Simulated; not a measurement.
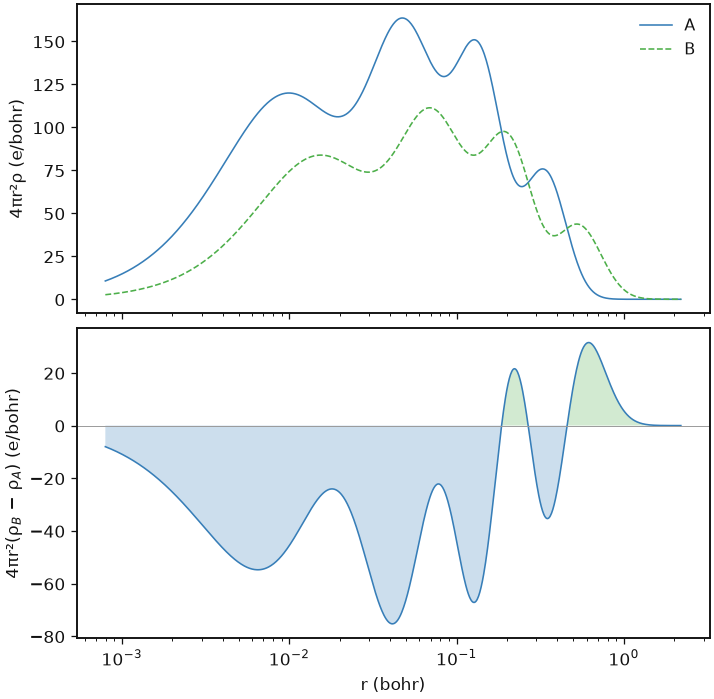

Two nuclei with the same 47 electrons, [Kr] 4d10 4f1 (high spin), were computed: At³⁸⁺; Eu¹⁶⁺. Computed with the in-house radial solver: scalar-relativistic Kohn-Sham, PBEsol, spin-polarised, spherical densities, finite nucleus.

The plot shows both radial densities and the radial density of run B less that of run A; on the logarithmic r axis, areas aren't charges.

### Assign A and B and describe the change of the density.

A is At³⁸⁺; B is Eu¹⁶⁺. B holds 12 electrons more than A where the difference is positive (most at r = 0.62 bohr) and 12 electrons fewer where it is negative (most at r = 0.041 bohr), with no net change. The larger nuclear charge draws every shell in.

Two timed runs behind this took 0.18 s of wall time each, on one thread (processor not recorded).
